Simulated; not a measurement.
## Bands, cutoff and cost in G0W0 for GaS (GaSe type monolayer)

Aim: see how the G0W0 gap of GaS (GaSe type monolayer) on PBE moves with empty bands and screening cutoff, and what each rung costs.

Method: G0W0 on PBE, plane waves, PAW; PAW set soft_1.

**1. Set-up**

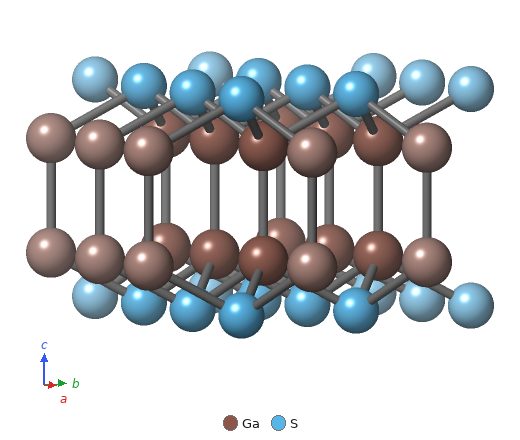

The starting structure, seen from the side, with the c axis up (gallium brown, sulfur blue). 3×2×1 cells are drawn. Some periodic images of atoms are drawn too.

The cell holds 4 atoms: 2 Ga and 2 S. Cell: a = 3.592 Å, b = 3.592 Å, c = 32.500 Å, α = 90.0°, β = 90.0°, γ = 120.0°. Vacuum lies along c.

The structure was relaxed with PBE-D3(BJ). The runs that relaxed it are not among those shown. The Coulomb interaction is cut off across the vacuum.

**2. 193 empty bands, screening to 38 eV**

Now the one-shot GW correction: screening in the RPA, then the self-energy of the levels asked for. This step takes PAW set soft_1 files.

input.yaml reads:

```yaml
crystal:
  lattice:
    - [3.5920974982, 0.0, 0.0]
    - [-1.7960487491, 3.1108476863, 0.0]
    - [0.0, 0.0, 32.5]
  atoms:
    - { symbol: Ga, position: [0.3333333333, 0.6666666667, 0.5377027819] }
    - { symbol: Ga, position: [0.3333333333, 0.6666666667, 0.4622972181] }
    - { symbol: S, position: [0.6666666667, 0.3333333333, 0.571334779] }
    - { symbol: S, position: [0.6666666667, 0.3333333333, 0.428665221] }
  periodic: [true, true, false]
kpoints:
  mp_grid: { grid: [6, 6, 1] }
hamiltonian:
  xc: pbe
  pseudopotentials: { kind: paw, paw: { folder: soft_1 } }
scf:
  occupations: { method: fixed }
gw:
  n_empty_bands: 193
  ecut_chi: 38
  qp_bands: [v2, c2]
  qp_kpoints: band_edges
  screening: { model: contour_deformation }
```

Command:

```console
dft run input.yaml --threads 3 --pin off --max-ram 92160MiB --backend cuda --events-out ev --progress --plain --runs-dir out --devices 1 --max-vram 13GiB
```

Numbers of over 12 decimals in the logs are rounded to 6 here.

The program printed:

```text
GPUs: using 1 of 1 available (devices: 1).
Engine: dft, x86_64-unknown-linux-gnu
Pseudopotentials: kind: paw
Pseudopotential: Ga, paw, valence charge 13, recommended cutoff 420 eV (normal), soft_1/Ga.paw
Pseudopotential: S, paw, valence charge 6, recommended cutoff 420 eV (normal), soft_1/S.paw
Functional definition: PBE
  parameter kappa = 0.804
  parameter beta = 0.066725
  exchange = pbe_x(kappa = kappa, mu = beta*pi^2/3)
  correlation = pbe_c(beta = beta)
device memory: the entry about to start is reckoned to put 2.8 GiB on a device that reports 30.0 GiB free (of which the cap on the GPU budget leaves the run 13.0 GiB)
GPU FFT provider: cuFFT
GPU libraries: cuBLAS 13.8.2, cuFFT 12.4.0, cuSOLVER 12.3.4
Crystal: 4 atoms, lattice volume = 363.170 Å³
Basis set: ecut = 420 eV, 6985 PW (Γ)
Bands: 23, of which v1, the nominal top of the filled ones, is band 19 counted from 1 (18 counted from 0)
Symmetry: 12 space group operations
Space group: P-6m2 (ITA 187), of the structure as read, at distance tolerance 7.1e-5 Å
k-points: 7 of 36 (time reversal used)
Non-local potential: Ga, projectors of the file, l = 0: 2, l = 1: 2, l = 2: 3, l = 3: 1
Non-local potential: S, projectors of the file, l = 0: 2, l = 1: 2, l = 2: 1
PAW form: soft (Blöchl's): semilocal exchange-correlation on the pseudo side does not see the compensation charge
PAW one-centre angular grid: Ga, 590 points (default); XC on 64 Gauss nodes
PAW one-centre angular grid: S, 110 points (default); XC on 64 Gauss nodes
Initial density: superposition of atomic densities (neutral atoms: chi_scale 0, normalization atom)
Initial wavefunctions: pseudopotential atomic-orbital guess
GPU buffer pool allocated for 140625 grid points (all kernels)
GPU transforms: local potential and band sums: pruned to the plane-wave sphere, on 25×25×225
Functional: x = pbe(κ = 0.804, μ = 0.219515), c = pbe(β = 0.066725)
SCF iter   1: F=—  HF=-9373.234407 eV  |F-HF|=—  |Δ(HF+E_count)|=         —  Δρ=2.13e-2  dr2=1.88e0  ethr=3.10e-3  ⟨swp⟩=7.1  Hψ=853  notcnv=0  defer=14
preconditioner: auto → Resta (q_TF=auto, 1.873 Å⁻¹)  ε∞=1.8  [insulator: Δε(μ)=2.711 eV  Ē_g=13.748 eV  n_scr=18 (ndim 8)  ℏωp=12.0 eV  f_vac=0.736  ε∞_Penn≈1.8  vacuum switching on, ρ_ref=1.4e-2 e/Å³]
SCF iter   2: F=—  HF=-9372.832577 eV  |F-HF|=—  |Δ(HF+E_count)|=   4.02e-1  Δρ=1.14e-2  dr2=4.29e-1  ethr=3.10e-3  ⟨swp⟩=4.6  Hψ=442  notcnv=0  defer=14
SCF iter   3: F=—  HF=-9372.806540 eV  |F-HF|=—  |Δ(HF+E_count)|=   2.60e-2  Δρ=5.00e-3  dr2=1.36e-1  ethr=1.13e-3  ⟨swp⟩=4.3  Hψ=357  notcnv=0  defer=14
SCF iter   4: F=—  HF=-9372.787859 eV  |F-HF|=—  |Δ(HF+E_count)|=   1.87e-2  Δρ=1.62e-3  dr2=5.58e-3  ethr=3.59e-4  ⟨swp⟩=4.0  Hψ=404  notcnv=0  defer=14
SCF iter   5: F=—  HF=-9372.788583 eV  |F-HF|=—  |Δ(HF+E_count)|=   7.25e-4  Δρ=1.96e-4  dr2=1.11e-4  ethr=1.47e-5  ⟨swp⟩=2.9  Hψ=367  notcnv=0  defer=14
SCF iter   6: F=—  HF=-9372.788593 eV  |F-HF|=—  |Δ(HF+E_count)|=   9.25e-6  Δρ=1.07e-4  dr2=3.31e-5  ethr=2.93e-7  ⟨swp⟩=3.0  Hψ=379  notcnv=0  defer=14
SCF iter   7: F=—  HF=-9372.788599 eV  |F-HF|=—  |Δ(HF+E_count)|=   6.77e-6  Δρ=4.99e-5  dr2=8.55e-6  ethr=8.70e-8  ⟨swp⟩=2.0  Hψ=286  notcnv=0  defer=14
SCF iter   8: F=—  HF=-9372.788601 eV  |F-HF|=—  |Δ(HF+E_count)|=   1.33e-6  Δρ=1.51e-5  dr2=7.96e-7  ethr=2.25e-8  ⟨swp⟩=2.7  Hψ=347  notcnv=0  defer=14
SCF iter   9: F=-9372.788601 eV  HF=-9372.788601 eV  |F-HF|=2.19e-8  |Δ(HF+E_count)|=   9.81e-8  Δρ=2.42e-6  dr2=1.55e-8  ethr=2.63e-10  ⟨swp⟩=15.3  Hψ=1100  notcnv=0
SCF 1 converged in 9 iterations: F = -9372.788601 eV  dr2 = 1.55e-8
  greatest PAW one-centre occupation: 0.995 electrons in one spin orbital (limit 2), on the Ga atom at site 0 (counted from 0), in its partial waves of l = 2
device memory: the entry about to start is reckoned to put 3.8 GiB on a device that reports 30.5 GiB free (of which the cap on the GPU budget leaves the run 13.0 GiB)
NSCF: frozen V_eff on 7 k-points
the band table was solved once the SCF had ended and its energy, with any forces and stress, was formed, with the checks that follow a solve (1189 applications of the Hamiltonian). They found nothing against the state; the energy, forces and stress were not computed again (output.eigenvalues in the input reference)
device memory: the entry about to start is reckoned to put 5.0 GiB on a device that reports 36.0 GiB free (of which the cap on the GPU budget leaves the run 13.0 GiB)
NSCF: frozen V_eff on 7 k-points
G₀W₀ screening: q 1/7
[... further progress lines ...]
SCF converged after 9 iterations
Free energy (F): -9372.788601 eV
Harris-Foulkes:  -9372.788601 eV  (|F-HF|=2.19e-8)
Internal energy: -9372.788601 eV  (E = F + TS)
E sigma→0 (E₀):  -9372.788601 eV
Fermi energy:    -6.269573 eV
--- Per-component energies (eV) ---
  E_band       = -608.847899
  E_kinetic    = 433.623817
  E_local      = -75212.088392  (includes V_loc(G=0)·N_el)
  E_nonlocal   = -116.759603
  E_hartree    = 37698.057674
  E_xc         = -303.634308
  E_vxc        = -276.183750  (∫ρ·V_xc dr)
  E_paw        = -5200.231214  (= ΣΔE_a)
  E_vpaw       = -833.547012  (= ΣTr[D̂ρ^β])
  E_aug_tail   = -0.000421  (compensation charges beyond the density's cutoff)
  E_ewald      = 33328.243846
  E_smearing   = -0.000000  (= −TS)
  E_closure    = -0.000000  (closes the sum)
  Σ components = -9372.788601   (vs F -9372.788601, Δ=0.00e0)
--- Band table (eV; the first three rows and the last of 7) ---
  k-point 0: bands = [... 15 lower, -7.0773, -6.9806, -6.9806, -6.3739, -3.6622, -2.5921, -0.8715, -0.8715]
  k-point 1: bands = [... 15 lower, -8.2756, -7.4702, -7.3311, -6.2696, -2.7170, -2.3529, -0.9713, -0.4820]
  k-point 2: bands = [... 15 lower, -8.3850, -8.1038, -7.9081, -6.6958, -3.4972, -3.0323, -1.0840, -0.9931]
  k-point 6: bands = [... 15 lower, -9.9852, -8.4438, -7.8153, -7.6161, -3.5185, -2.3744, -1.2709, -0.4667]
--- G₀W₀: contour deformation, 5 samples at zero and on the imaginary axis and 2 off it, 36 q-points, 193 empty bands' worth ---
  eigenvalues of the whole cell's RPA ε∞ on this k-mesh (on a slab, of 1 + 4πα/V) = 1.1884, 2.4222, 2.4222; static W/v taken at q = 0 is 0.582988
  gw.qp_kpoints: band_edges: 7 of 7 stored k-points solved, in 1 pass; an edge of the gap read off the rows below is read off those points alone
    ik  band        ε_KS         Σx   Σc(E_QP)       V_xc       Z   E_QP_lin       E_QP  E_QP is
     0    18     -6.9806   -19.1790     2.2726   -16.5116  0.7600    -7.3781    -7.3754  root
     0    19     -6.3739   -16.3613     1.8139   -14.0154  0.7661    -6.9108    -6.9060  root
     0    20     -3.6622   -10.0095    -3.1591   -14.2950  0.7917    -2.5161    -2.5360  root
     0    21     -2.5921    -8.6766    -3.5281   -13.3113  0.7906    -1.4636    -1.4855  root
     1    18     -7.3311   -18.9466     2.3524   -16.1585  0.7570    -7.7704    -7.7669  root
     1    19     -6.2696   -16.6264     1.8253   -14.3094  0.7669    -6.7652    -6.7612  root
     1    20     -2.7170   -10.4513    -3.3171   -15.0434  0.7794    -1.4105    -1.4419  root
     1    21     -2.3529    -7.6679    -3.5247   -12.1953  0.7854    -1.3300    -1.3503  root
     2    18     -7.9081   -18.6816     2.5189   -15.6685  0.7508    -8.4073    -8.4023  root
     2    19     -6.6958   -16.6866     1.8779   -14.3209  0.7640    -7.1877    -7.1836  root
     2    20     -3.4972    -7.6769    -3.1755   -11.6159  0.7915    -2.7246    -2.7338  root
     2    21     -3.0323    -9.6892    -3.2867   -14.2155  0.7828    -1.7650    -1.7927  root
     3    18     -8.0846   -17.8242     2.8360   -14.4371  0.7303    -8.6444    -8.6357  root
     3    19     -7.4623   -15.9656     1.9463   -13.4417  0.7593    -8.0466    -8.0399  root
     3    20     -3.7257    -8.2926    -3.0498   -12.0512  0.7898    -3.0093    -3.0169  root
     3    21     -3.4738    -9.5485    -3.1506   -13.8944  0.7868    -2.2546    -2.2784  root
     4    18     -8.2211   -18.2946     2.5254   -15.2404  0.7471    -8.7563    -8.7499  root
     4    19     -6.4234   -16.8741     1.8678   -14.5377  0.7656    -6.8956    -6.8920  root
     4    20     -2.5130    -8.1367    -3.3261   -12.3352  0.7807    -1.6258    -1.6408  root
     4    21     -2.2593   -10.8367    -3.4606   -15.7147  0.7692    -0.7965    -0.8418  root
     5    18     -8.0072   -17.9042     2.8270   -14.5094  0.7322    -8.5839    -8.5750  root
     5    19     -7.1730   -16.3820     1.9392   -13.9142  0.7617    -7.7068    -7.7016  root
     5    20     -3.1586    -8.2428    -3.0989   -12.0518  0.7838    -2.4401    -2.4485  root
     5    21     -2.6460   -10.0423    -3.2977   -14.6568  0.7776    -1.2948    -1.3292  root
     6    18     -7.8153   -18.0206     2.7999   -14.6713  0.7347    -8.3725    -8.3648  root
     6    19     -7.6161   -15.8810     1.8929   -13.4335  0.7645    -8.1766    -8.1708  root
     6    20     -3.5185    -7.3651    -3.0695   -11.0541  0.7886    -2.8930    -2.8990  root
     6    21     -2.3744   -10.0433    -3.4074   -14.7973  0.7755    -0.9886    -1.0279  root
```

It took 29 s on 1 × NVIDIA H100 80GB HBM3 (shared by 6 runs) with 3 threads of AMD EPYC 7R13 (Zen 3), shared host; peak memory 1.3 GiB; 32 s of CPU time.

Reading the cycles: dr2 is the Hartree energy of the density residual (eV), the measure of convergence; HF is the Harris–Foulkes estimate of the energy, which meets the free energy F at convergence.

This step gave:

```
bands summed                                 : 212
plane waves in the screening matrix          : 183
q-points in the mesh                         : 36
G0W0 gap on the mesh                         : 3.744 eV
k of the valence top                         : 0, 0.1667, 0
k of the conduction bottom                   : 0, -0.5, 0
starting gap on the mesh                     : 2.544 eV
Z at the valence top                         : 0.7669
Z at the conduction bottom                   : 0.7898
least direct G0W0 gap on the computed points : 4.370 eV
```

The gap on the mesh goes from 2.54 eV to 3.74 eV, a correction of +1.20 eV. Between the two edge states, bare exchange in place of the xc potential would open the gap by 6.08 eV, and correlation takes back 4.88 eV.

**3. 482 empty bands, screening to 70 eV**

Bands and screening cutoff are moved together, since each hides the error of the other.

input.yaml: that of step 2 with these lines changed.

```diff
@@ -18,5 +18,6 @@
   occupations: { method: fixed }
+  convergence: { dr2_threshold: 1.0e-10 }
 gw:
-  n_empty_bands: 193
-  ecut_chi: 38
+  n_empty_bands: 482
+  ecut_chi: 70.0
   qp_bands: [v2, c2]
```

The program printed:

```text
GPUs: using 1 of 1 available (devices: 1).
[...]
GPU FFT provider: cuFFT
GPU libraries: cuBLAS 13.8.2, cuFFT 12.4.0, cuSOLVER 12.3.4
Crystal: 4 atoms, lattice volume = 363.170 Å³
Basis set: ecut = 420 eV, 6985 PW (Γ)
Bands: 23, of which v1, the nominal top of the filled ones, is band 19 counted from 1 (18 counted from 0)
[... 1 set-up line as in the run before ...]
[...]
k-points: 7 of 36 (time reversal used)
[...]
GPU buffer pool allocated for 140625 grid points (all kernels)
[...]
SCF iter   1: F=—  HF=-9373.234407 eV  |F-HF|=—  |Δ(HF+E_count)|=         —  Δρ=2.13e-2  dr2=1.88e0  ethr=3.10e-3  ⟨swp⟩=7.1  Hψ=853  notcnv=0  defer=14
[...]
SCF iter  11: F=-9372.788601 eV  HF=-9372.788601 eV  |F-HF|=2.55e-11  |Δ(HF+E_count)|=  8.37e-11  Δρ=2.37e-8  dr2=2.01e-12  ethr=1.00e-12  ⟨swp⟩=14.3  Hψ=1069  notcnv=0
SCF 1 converged in 11 iterations: F = -9372.788601 eV  dr2 = 2.01e-12
[...]
NSCF: frozen V_eff on 7 k-points
[...]
G₀W₀ screening: q 1/7
[... further progress lines ...]
SCF converged after 11 iterations
Free energy (F): -9372.788601 eV
[...]
Internal energy: -9372.788601 eV  (E = F + TS)
E sigma→0 (E₀):  -9372.788601 eV
Fermi energy:    -6.269592 eV
[...]
--- Band table (eV; the first three rows and the last of 7) ---
  k-point 0: bands = [... 15 lower, -7.0773, -6.9806, -6.9806, -6.3740, -3.6622, -2.5921, -0.8715, -0.8715]
  k-point 1: bands = [... 15 lower, -8.2756, -7.4702, -7.3312, -6.2696, -2.7170, -2.3529, -0.9713, -0.4820]
  k-point 2: bands = [... 15 lower, -8.3850, -8.1038, -7.9081, -6.6959, -3.4972, -3.0323, -1.0840, -0.9931]
  k-point 6: bands = [... 15 lower, -9.9852, -8.4438, -7.8153, -7.6162, -3.5185, -2.3744, -1.2709, -0.4667]
[...]
0    18     -6.9806   -19.1791     1.9859   -16.5116  0.7538    -7.6702    -7.6621  root
     0    19     -6.3740   -16.3614     1.5625   -14.0154  0.7605    -7.1682    -7.1573  root
     0    20     -3.6622   -10.0095    -3.4082   -14.2950  0.7861    -2.7739    -2.7850  root
     0    21     -2.5921    -8.6766    -3.7778   -13.3112  0.7867    -1.7230    -1.7353  root
     1    18     -7.3312   -18.9467     2.0743   -16.1585  0.7512    -8.0545    -8.0450  root
     1    19     -6.2696   -16.6264     1.5504   -14.3094  0.7612    -7.0462    -7.0362  root
     1    20     -2.7170   -10.4513    -3.6167   -15.0434  0.7738    -1.7249    -1.7416  root
     1    21     -2.3529    -7.6679    -3.7642   -12.1953  0.7831    -1.5790    -1.5897  root
[...]
6    18     -7.8153   -18.0206     2.5519   -14.6713  0.7289    -8.6300    -8.6128  root
     6    19     -7.6162   -15.8810     1.6061   -13.4335  0.7616    -8.4714    -8.4575  root
     6    20     -3.5185    -7.3651    -3.2092   -11.0540  0.7874    -3.0353    -3.0387  root
     6    21     -2.3744   -10.0433    -3.7269   -14.7973  0.7717    -1.3274    -1.3474  root
```

Elapsed: 43 s, on 1 × NVIDIA H100 80GB HBM3 (shared by 6 runs) with 3 threads; peak memory 1.9 GiB.

Numbers from this step:

```yaml
bands_summed: 501
plane_waves_in_the_screening_matrix: 519
q_points_in_the_mesh: 36
g0w0_gap_on_the_mesh: 3.854 eV
k_of_the_valence_top: 0, 0.1667, 0
k_of_the_conduction_bottom: 0, -0.5, 0
starting_gap_on_the_mesh: 2.544 eV
z_at_the_valence_top: 0.7612
z_at_the_conduction_bottom: 0.7873
least_direct_g0w0_gap_on_the_computed_points: 4.372 eV
```

Against the run with 6×6×1 mesh, 193 empty bands, screening to 38 eV, PAW set soft_1 files, the gap moves by +0.11 eV.

**4. Convergence and cost**

Times are wall times on 1 × NVIDIA H100 80GB HBM3 (shared by 6 runs) with 3 threads of AMD EPYC 7R13 (Zen 3), shared host, good to a factor of about two.

| mesh | files | frequency | bands summed | cutoff (eV) | start (eV) | G0W0 (eV) | time | host memory (GiB) |
| --- | --- | --- | --- | --- | --- | --- | --- | --- |
| 6×6×1 | PAW set soft_1 | contour deformation | 212 | 38 | 2.544 | 3.744 | 29 s | 1.3 |
| 6×6×1 | PAW set soft_1 | contour deformation | 501 | 70 | 2.544 | 3.854 | 43 s | 1.9 |

The parts of the quasiparticle energy at the two band edges (eV; QP = start + Σx + Σc − Vxc):

| run | edge | start | Σx | Σc | Vxc | Z | QP |
| --- | --- | --- | --- | --- | --- | --- | --- |
| 212 bands | valence top | -6.27 | -16.63 | 1.83 | -14.31 | 0.77 | -6.76 |
| 212 bands | conduction bottom | -3.73 | -8.29 | -3.05 | -12.05 | 0.79 | -3.02 |
| 501 bands | valence top | -6.27 | -16.63 | 1.55 | -14.31 | 0.76 | -7.04 |
| 501 bands | conduction bottom | -3.73 | -8.29 | -3.22 | -12.05 | 0.79 | -3.18 |

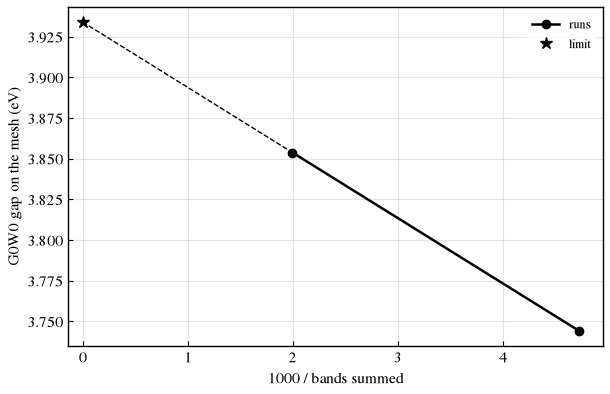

The gap against one over the number of bands; the dashed line carries the two highest rungs to the limit.

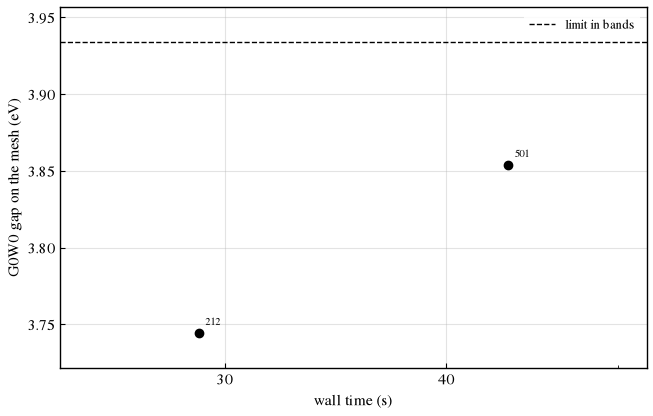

Result against wall time.

**5. Outcome**

```
212 bands, 38 eV                    : 3.744 eV
501 bands, 70 eV                    : 3.854 eV
estimated limit in bands and cutoff : 3.93 eV
mesh and start                      : 6×6×1, PBE
```

**Reading.** A line in one over the bands through the two rungs gives 3.93 eV, +0.08 eV from the top rung; with two points alone it is an unchecked estimate. The rungs stand 0.19 eV (212 bands) and 0.08 eV (501 bands) from it. From 212 to 501 bands the gap moves by +0.11 eV. Σc changes by −0.27 eV at the valence top and −0.17 eV at the conduction bottom, so the levels themselves move more than the gap between them. The mesh in the plane is coarse for a sheet; gap and any exciton binding can still move on denser ones. The many-body steps are scalar-relativistic: spin-orbit coupling is not in them.

[Paths, hosts, dates, memory and timing lines, banners, echoed tables and standing remarks are left out of the program output.]

[Logs are printed without paths, hosts, clocks, repeated set-up lines and the standing remarks that a program may print on its own settings, such as how far it seeks lower states.]

[Runs of the session that timed out or met a known fault of the program may be left out.]

[Cells called generated may have been cut or substituted from an entry of the Crystallography Open Database or the Materials Project.]

[Hosts, paths, dates, database ids (printed as entryN), source tags and the programs' standing remarks are cut or masked in the printed files.]
